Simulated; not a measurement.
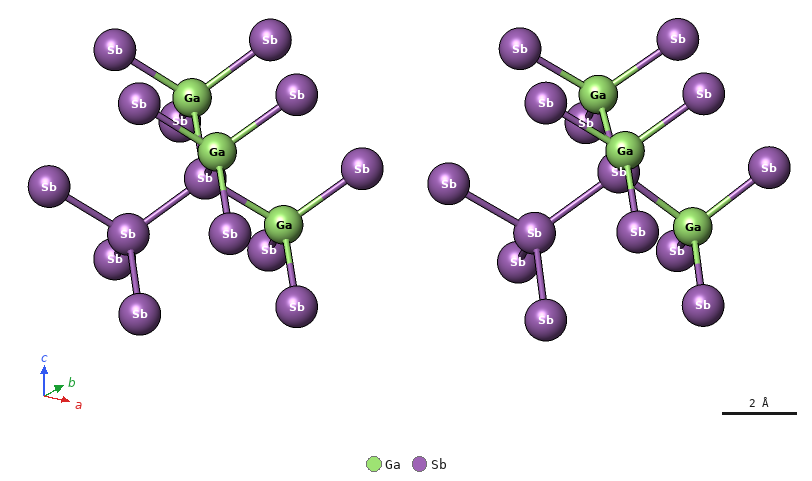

Two geometries of a defect cell of composition Ga$_{31}$Sb$_{33}$ (cell charge +2), drawn at one scale. One is the start of a relaxation, the other its converged end. The picture is a ball-and-stick view of the atoms within 5.0 Å of the atom that moves most (axes of the cell of the calculation (origin shifted)), seen from a free direction.

Level of theory: DFT, PBEsol, PAW, plane waves. (plane-wave cutoff 420 eV; k-point mesh 1 × 1 × 1; mesh shifted by (0.25, 0.25, 0.25); no spin polarisation; atoms relaxed in a fixed cell; force threshold 0.03 eV/Å; at most 80 steps)

Which geometry has the lower energy?

The right one is the relaxed one. A Sb atom moves most: 0.27 Å along [1 1 1]. Largest moves by element: Sb 0.27 Å, Ga 0.14 Å. The cell doesn't change. Some distances before and after: Sb–Sb 2.599 → 2.837 Å, Sb–Sb 2.617 → 2.845 Å, Sb–Sb 2.653 → 2.844 Å, Sb–Sb 2.677 → 2.844 Å. Bond angles that change, for instance: Sb–Ga–Sb 110.5° → 102.9°, Sb–Ga–Sb 110.1° → 102.9°, Sb–Ga–Sb 109.0° → 102.9°. Over 4 geometry steps the energy falls by 1.222 eV per cell of the calculation. The largest force component goes from 1.5 to 0.017 eV/Å.

Limits of the set-up: the cell is charged, on a uniform background, and energies carry no finite-size correction.

The PBEsol relaxation behind this (64 atoms in its input) took 5.3 s on one NVIDIA GB200 GPU, with 8 threads of Arm Neoverse V2. Launch command: `dft run in.yaml --threads 8 --pin off --max-ram 118750MiB --runs-dir r --events-out ev --progress --plain --backend cuda --devices 0, --max-vram 170GiB`. The host was shared with other jobs. The program was a development build.
